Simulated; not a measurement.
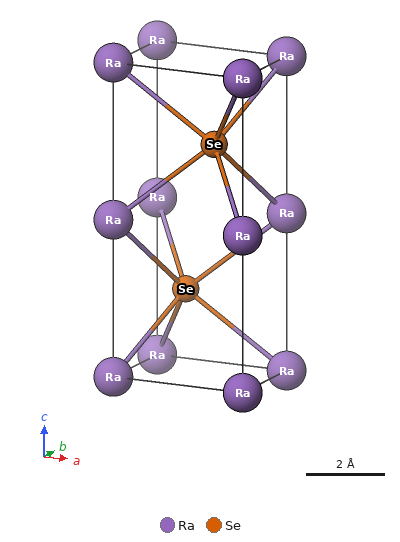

The input geometry (ball-and-stick view of the cell of the calculation, seen slightly off an axis). Near neighbours in the crystal (not all of them lie inside the picture): Ra has 6 Se at 3.38 Å; Se has 6 Ra at 3.38 Å.

**Geometry relaxation, with input and output: RaSe**

System: RaSe (P6₃/mmc, 4 atoms in the cell).
Method: DFT PBEsol, scalar-relativistic, plane waves, PAW, no spin polarisation.

The structure was built on a prototype by a generator; it need not be a known phase. It belongs to a series of runs on one base structure; here: volume 38.336 Å³/atom.

Input
```yaml
crystal:
  lattice:
    - [4.6516244169, 0.0, 0.0]
    - [-2.3258122085, 4.0284249139, 0.0]
    - [0.0, 0.0, 8.1832279035]
  atoms:
    - { symbol: Ra, position: [0.0, 0.0, 0.0] }
    - { symbol: Ra, position: [0.0, 0.0, 0.5] }
    - { symbol: Se, position: [0.3333333333, 0.6666666667, 0.25] }
    - { symbol: Se, position: [0.6666666667, 0.3333333333, 0.75] }
basis:
  ecutwfc: 600
  ecutrho_ratio: 5
kpoints:
  mp_grid: { grid: [6, 6, 4] }
hamiltonian:
  xc: pbesol
scf:
  occupations: { method: gaussian, width: 0.05 }
output:
  forces: true
  stress: true
  eigenvalues: true
relax:
  f_tol: 0.01
  max_steps: 40
  cell: { stress_tol: 0.1, fix: [volume] }
```

Run on 4 threads of AMD EPYC (Zen 3), 192 GiB of memory available, shared host.

Command:
```bash
dft run input.yaml --threads 4 --pin off --max-ram 4096MiB --backend cpu --events-out ev --progress --plain --runs-dir out
```

Output
```
Engine: dft, x86_64-unknown-linux-gnu
Pseudopotentials: kind: paw
Pseudopotential: Ra, paw, valence charge 20, recommended cutoff 540 eV (normal), Ra.paw
Pseudopotential: Se, paw, valence charge 16, recommended cutoff 420 eV (normal), Se.paw
Functional definition: PBEsol
  exchange = pbesol_x
  correlation = pbesol_c
Crystal: 4 atoms, lattice volume = 153.343 Å³
Basis set: ecut = 600 eV, 5121 PW (Γ), exchange–correlation on 90×90×150 points (8 copies of the dense FFT grid, shifted against one another)
Bands: 44, of which v1, the nominal top of the filled ones, is band 36 counted from 1 (35 counted from 0)
Symmetry: 24 space group operations
Space group: P63/mmc (ITA 194), of the structure as read, at distance tolerance 5.4e-5 Å
k-points: 21 of 144
Non-local potential: Ra, projectors of the file, l = 0: 3, l = 1: 3, l = 2: 3, l = 3: 3
Non-local potential: Se, projectors of the file, l = 0: 2, l = 1: 2, l = 2: 3, l = 3: 1
PAW form: soft (Blöchl's): semilocal exchange-correlation on the pseudo side does not see the compensation charge
PAW frozen core: Ra, regenerated for the run's functional, and the local potential with it (the file was generated under x = pbe(κ = 0.804, μ = 0.2195149727645171), c = pbe(β = 0.06672455060314922))
PAW frozen core: Se, regenerated for the run's functional, and the local potential with it (the file was generated under x = pbe(κ = 0.804, μ = 0.2195149727645171), c = pbe(β = 0.06672455060314922))
PAW one-centre angular grid: Ra, 590 points (default); XC on 64 Gauss nodes
PAW one-centre angular grid: Se, 590 points (default); XC on 64 Gauss nodes
Initial density: superposition of atomic densities (chi_scale 0.1, normalization cell, long waves kept (reshape's long-wave potential 0.00 eV rms))
Initial wavefunctions: pseudopotential atomic-orbital guess
Functional: x = pbesol(κ = 0.804, μ = 0.12345679012345678), c = pbesol(β = 0.046)
SCF iter   1: F=—  HF=-41231.856618 eV  |F-HF|=—  |Δ(HF+E_count)|=         —  Δρ=6.60e-2  dr2=1.41e1  ethr=3.10e-3  ⟨swp⟩=10.5  Hψ=4478  notcnv=0  defer=1
preconditioner: auto → Resta (q_TF=auto, 2.405 Å⁻¹)  ε∞=3.1  [insulator: Δε(μ)=0.427 eV  Ē_g=10.916 eV  σ=0.050 eV  W_gap=1.00  n_scr=36 (ndim 8)  ℏωp=15.9 eV  f_vac=0.002  D(μ)=0.00/eV (n_scr^D=0)  ε∞_Penn≈3.1]
SCF iter   2: F=—  HF=-41227.235212 eV  |F-HF|=—  |Δ(HF+E_count)|=    4.62e0  Δρ=2.52e-2  dr2=1.36e0  ethr=3.10e-3  ⟨swp⟩=4.1  Hψ=2041  notcnv=0  defer=59
SCF iter   3: F=—  HF=-41226.564263 eV  |F-HF|=—  |Δ(HF+E_count)|=   6.71e-1  Δρ=1.14e-2  dr2=2.01e-1  ethr=1.89e-3  ⟨swp⟩=3.0  Hψ=1629  notcnv=0  defer=59
SCF iter   4: F=—  HF=-41226.496512 eV  |F-HF|=—  |Δ(HF+E_count)|=   6.78e-2  Δρ=3.12e-3  dr2=2.23e-2  ethr=2.79e-4  ⟨swp⟩=4.1  Hψ=1593  notcnv=0  defer=59
SCF iter   5: F=—  HF=-41226.498195 eV  |F-HF|=—  |Δ(HF+E_count)|=   1.68e-3  Δρ=8.60e-4  dr2=1.46e-3  ethr=3.10e-5  ⟨swp⟩=2.2  Hψ=1328  notcnv=0  defer=59
SCF iter   6: F=—  HF=-41226.499308 eV  |F-HF|=—  |Δ(HF+E_count)|=   1.11e-3  Δρ=1.58e-4  dr2=2.76e-5  ethr=2.03e-6  ⟨swp⟩=2.0  Hψ=1159  notcnv=0  defer=59
SCF iter   7: F=—  HF=-41226.499414 eV  |F-HF|=—  |Δ(HF+E_count)|=   1.06e-4  Δρ=4.34e-5  dr2=3.35e-6  ethr=3.83e-8  ⟨swp⟩=2.0  Hψ=1620  notcnv=0  defer=59
SCF iter   8: F=—  HF=-41226.499420 eV  |F-HF|=—  |Δ(HF+E_count)|=   5.22e-6  Δρ=9.39e-6  dr2=1.98e-7  ethr=4.66e-9  ⟨swp⟩=2.0  Hψ=1159  notcnv=0  defer=59
SCF iter   9: F=-41226.499420 eV  HF=-41226.499420 eV  |F-HF|=5.24e-9  |Δ(HF+E_count)|=   3.03e-7  Δρ=1.59e-6  dr2=5.15e-9  ethr=1.39e-10  ⟨swp⟩=13.9  Hψ=5151  notcnv=0
SCF 1 converged in 9 iterations: F = -41226.499420 eV  dr2 = 5.15e-9
  greatest PAW one-centre occupation: 1.000 electrons in one spin orbital (limit 2), on the Se atom at site 3 (counted from 0), in its partial waves of l = 2
relax step   1: F+E_penalty+E_count = -41226.49941990 eV  Δ(F+E_penalty+E_count) = +0.000e0 eV  max|allowed force component| = 8.095e-18 eV/Å  Δτ_max = 0.0000 Å  P = +0.122 GPa  Ω = 153.343 Å³  fix = [volume]  reactions: volume +0.122 GPa  (9 SCF iters, dr2 threshold 1.00e-7 eV, accepted)
Initial density: handed on by an earlier stage of this run
Initial wavefunctions: pseudopotential atomic-orbital guess (no wavefunctions were taken with the density)
iter 1 solved again at ethr=1.15e-7 eV; its pass at ethr=3.10e-3 eV (dr2=8.28e-5 eV) is discarded
SCF iter   1: F=—  HF=-41226.499333 eV  |F-HF|=—  |Δ(HF+E_count)|=         —  Δρ=1.68e-6  dr2=4.81e-9  ethr=1.15e-7  ⟨swp⟩=5.0  Hψ=7222  notcnv=0
eigensolver tolerance schedule: the retry pair's looser diagonalisation over-reported the residual by 17209.29 of it (diagonalisation noise at 1.76 of the residual, at the tolerance the schedule requests for it); recorded, not acted on — ethr = c·dr2/N_el stays at c = 1.0e-1
preconditioner: auto → Resta (q_TF=auto, 2.405 Å⁻¹)  ε∞=3.0  [insulator: Δε(μ)=2.107 eV  Ē_g=11.124 eV  σ=0.050 eV  W_gap=1.00  n_scr=36 (ndim 8)  ℏωp=15.9 eV  f_vac=0.086  D(μ)=0.00/eV (n_scr^D=0)  ε∞_Penn≈3.0]
SCF iter   2: F=—  HF=-41226.499420 eV  |F-HF|=—  |Δ(HF+E_count)|=   8.67e-5  Δρ=1.01e-6  dr2=2.54e-9  ethr=6.68e-12  ⟨swp⟩=3.7  Hψ=2361  notcnv=0
SCF iter   3: F=—  HF=-41226.499420 eV  |F-HF|=—  |Δ(HF+E_count)|=   2.92e-9  Δρ=5.36e-7  dr2=5.39e-10  ethr=3.52e-12  ⟨swp⟩=2.0  Hψ=1218  notcnv=0
SCF iter   4: F=-41226.499420 eV  HF=-41226.499420 eV  |F-HF|=5.82e-11  |Δ(HF+E_count)|=  1.02e-10  Δρ=2.14e-7  dr2=7.89e-11  ethr=1.00e-12  ⟨swp⟩=5.1  Hψ=4194  notcnv=0
SCF 2 converged in 4 iterations: F = -41226.499420 eV  dr2 = 7.89e-11
relax step   2: F+E_penalty+E_count = -41226.49941990 eV  Δ(F+E_penalty+E_count) = -1.266e-9 eV  max|allowed force component| = 6.650e-18 eV/Å  Δτ_max = 0.0000 Å  P = +0.122 GPa  Ω = 153.343 Å³  fix = [volume]  reactions: volume +0.122 GPa  stress off target by 1.02e-2 GPa on what of the cell is left free  SCF on the basis re-selected at this cell (its energy is not comparable with the rows above)  (4 SCF iters)
```

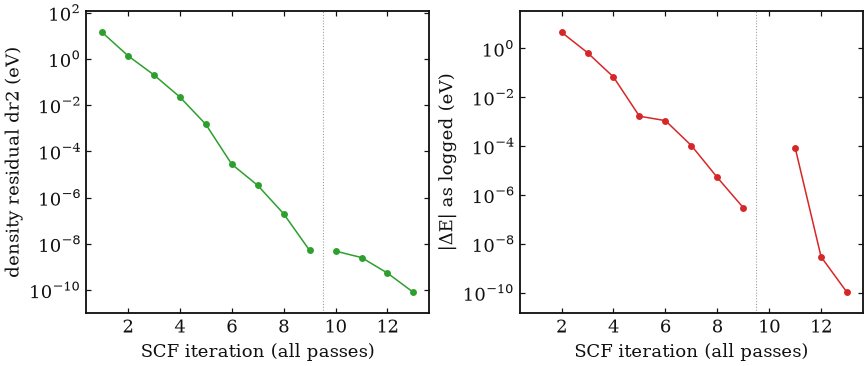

Convergence of the self-consistent field: density residual dr2 and size of the energy change against the SCF iteration. The dotted lines part the SCF passes of the relaxation: geometry steps, rejected trials and re-solves on a re-selected basis. The passes take 9 and 4 iterations.

```
basis re-selected at this cell: Δ(F+E_penalty+E_count) = -1.266e-9 eV, ΔP = +0.000 GPa vs the last step (what re-selecting the basis moved, of the pressure what is left beyond the Pulay correction that the steps carried, after the strain that the cell walked since its last selection, with what the two solves' SCF thresholds leave and, on support functions, any second-order correction that the steps lacked; it is no measure of the basis error at this ecutwfc). This SCF's stress stands 1.02e-2 GPa from its target on what of the cell is left free (relax.cell.stress_tol is 1.00e-1 GPa) and its largest allowed force component is 6.65e-18 eV/Å (relax.f_tol is 1.00e-2 eV/Å): within both
SCF converged after 4 iterations
Free energy (F): -41226.499420 eV
Harris-Foulkes:  -41226.499420 eV  (|F-HF|=5.82e-11)
Internal energy: -41226.499420 eV  (E = F + TS)
E sigma→0 (E₀):  -41226.499420 eV
Fermi energy:    8.800762 eV
--- Per-component energies (eV) ---
  E_band       = -1889.436660
  E_kinetic    = 891.076172
  E_local      = -11185.989323  (includes V_loc(G=0)·N_el)
  E_nonlocal   = -209.636105
  E_hartree    = 4807.015068
  E_xc         = -1397.153994
  E_vxc        = -590.977706  (∫ρ·V_xc dr)
  E_paw        = -26255.059791  (= ΣΔE_a)
  E_vpaw       = -407.940265  (= ΣTr[D̂ρ^β])
  E_aug_tail   = 0.000345  (compensation charges beyond the density's cutoff)
  E_ewald      = -7879.205121
  E_core_change = 2.453330  (= ΣΔE_core)
  E_smearing   = -0.000000  (= −TS)
  E_closure    = 0.000000  (closes the sum)
  Σ components = -41226.499420   (vs F -41226.499420, Δ=0.00e0)
--- Forces (eV/Å), atoms counted from 1 ---
  atom   1  Ra     0.00000000     0.00000000     0.00000000
  atom   2  Ra    -0.00000000     0.00000000    -0.00000000
  atom   3  Se    -0.00000000     0.00000000    -0.00000000
  atom   4  Se     0.00000000    -0.00000000     0.00000000
  max |Σ_I F_I| component: 1.16e-18 eV/Å
--- Stress (GPa, compression-positive) ---
        0.116935      -0.000000      -0.000000
        0.000000       0.116935       0.000000
       -0.000000       0.000000       0.132194
  P = ⅓ Tr σ = 0.1220 GPa (1.220 kbar)
--- Band table (eV; the first three rows and the last of 21) ---
  k-point 0: bands = ["-54.6199", "-54.6194", "-54.6155", "-54.6155", "-54.6155", "-54.6155", "-54.6093", "-54.6093", "-54.6092", "-54.6092", "-37.7352", "-37.7352", "-37.7352", "-37.7352", "-37.7345", "-37.7345", "-37.7288", "-37.7288", "-37.7288", "-37.7288", "-20.7262", "-20.6827", "-4.2235", "-3.1297", "-2.3683", "-2.3683", "-2.2368", "-2.2368", "-2.1862", "-1.4217", "5.5412", "6.8200", "6.8200", "7.5341", "7.6759", "7.6759", "9.8541", "10.2691", "11.7896", "11.7896", "11.9524", "11.9524", "12.4810", "13.9431"]
  k-point 1: bands = ["-54.6198", "-54.6195", "-54.6155", "-54.6155", "-54.6155", "-54.6155", "-54.6093", "-54.6093", "-54.6092", "-54.6092", "-37.7352", "-37.7352", "-37.7352", "-37.7352", "-37.7345", "-37.7345", "-37.7288", "-37.7288", "-37.7288", "-37.7288", "-20.7199", "-20.6891", "-4.1043", "-3.3687", "-2.3495", "-2.3495", "-2.2566", "-2.2566", "-2.0029", "-1.4999", "5.7404", "6.9252", "6.9252", "7.0523", "7.5228", "7.5228", "10.4053", "10.7757", "11.9701", "11.9701", "12.2233", "12.2233", "12.3781", "13.1057"]
  k-point 2: bands = ["-54.6196", "-54.6196", "-54.6155", "-54.6155", "-54.6155", "-54.6155", "-54.6092", "-54.6092", "-54.6092", "-54.6092", "-37.7352", "-37.7352", "-37.7352", "-37.7352", "-37.7345", "-37.7345", "-37.7288", "-37.7288", "-37.7288", "-37.7288", "-20.7045", "-20.7045", "-3.7818", "-3.7818", "-2.3036", "-2.3036", "-2.3036", "-2.3036", "-1.7134", "-1.7134", "6.2935", "6.2935", "7.2014", "7.2014", "7.2014", "7.2014", "11.4807", "11.4807", "11.9562", "11.9562", "12.3911", "12.3911", "12.3911", "12.3911"]
  k-point 20: bands = ["-54.6196", "-54.6196", "-54.6155", "-54.6155", "-54.6155", "-54.6155", "-54.6092", "-54.6092", "-54.6092", "-54.6092", "-37.7352", "-37.7352", "-37.7352", "-37.7352", "-37.7345", "-37.7345", "-37.7288", "-37.7288", "-37.7288", "-37.7288", "-20.6849", "-20.6849", "-3.6545", "-3.6545", "-2.6850", "-2.6850", "-2.5886", "-2.5886", "-1.7395", "-1.7395", "6.3631", "6.3631", "6.9342", "6.9342", "7.0943", "7.0943", "11.8575", "11.8575", "12.5929", "12.5929", "13.0091", "13.0091", "13.8676", "13.8676"]
--- Relaxed structure (1 steps of the walk, 1 accepted, 1 SCFs on fresh bases) ---
  F+E_penalty+E_count = -41226.49941990 eV   max|allowed force component| = 6.650e-18 eV/Å   (the final SCF, on the basis selected at the relaxed cell)
  cell:  # Å, volume = 153.3432 Å³
    - [4.65162441690036, 2.8867383941678647e-11, 0.0]
    - [-2.32581220847518, 4.028424913885255, 0.0]
    - [0.0, 0.0, 8.1832279035]
  atoms:
    - { symbol: Ra, position: [0.0, 0.0, 0.0] }
    - { symbol: Ra, position: [0.0, 0.0, 0.5] }
    - { symbol: Se, position: [0.33333333333333337, 0.6666666666666667, 0.25] }
    - { symbol: Se, position: [0.6666666666666666, 0.33333333333333337, 0.75] }
```

Trajectory as extended XYZ (Å, eV, eV/Å), 2 frames, from step=1 to step=2
```
4
Lattice="4.6516 0.0000 0.0000 -2.3258 4.0284 0.0000 0.0000 0.0000 8.1832" Properties=species:S:1:pos:R:3:forces:R:3 step=1 energy=-41226.49942 pressure_GPa=0.12
Ra    0.0000    0.0000    0.0000    0.0000   0.0000   0.0000
Ra    0.0000    0.0000    4.0916    0.0000   0.0000   0.0000
Se    0.0000    2.6856    2.0458    0.0000   0.0000   0.0000
Se    2.3258    1.3428    6.1374    0.0000   0.0000   0.0000
4
Lattice="4.6516 0.0000 0.0000 -2.3258 4.0284 0.0000 0.0000 0.0000 8.1832" Properties=species:S:1:pos:R:3:forces:R:3 step=2 energy=-41226.49942 pressure_GPa=0.12
Ra    0.0000    0.0000    0.0000    0.0000   0.0000   0.0000
Ra    0.0000    0.0000    4.0916    0.0000   0.0000   0.0000
Se    0.0000    2.6856    2.0458    0.0000   0.0000   0.0000
Se    2.3258    1.3428    6.1374    0.0000   0.0000   0.0000
```

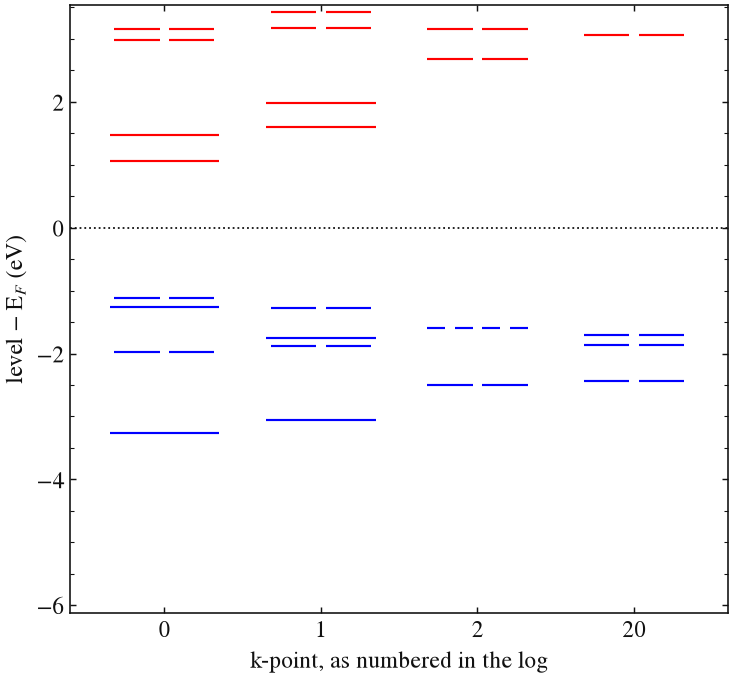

Kohn–Sham levels near the Fermi level (dotted) at the few k-points that the log prints; levels within 0.02 eV of each other stand side by side. Among these points the highest filled and lowest empty levels are 2.18 eV apart; the gap on the full mesh, 2.11 eV, has an edge at a point that isn't printed.

Key numbers

| quantity | value |
| --- | --- |
| outcome | converged |
| space group (tolerance 0.01 Å) | P6₃/mmc (194) |
| electrons treated | 72 |
| free energy | −41226.4994 eV |
| Fermi energy | 8.801 eV |
| gap on the k-point mesh | 2.11 eV |
| pressure | 0.12 GPa |
| final volume | 153.34 Å³ |
| largest force (length of the vector) at the end | under 0.001 eV/Å |
| final cell | a = 4.652 Å, b = 4.652 Å, c = 8.183 Å, α = 90.00°, β = 90.00°, γ = 120.00° |
| wall time | 13 s (CPU time 47 s) |
| peak memory | 1 GiB |

Spin–orbit coupling is left out, which matters for Ra.
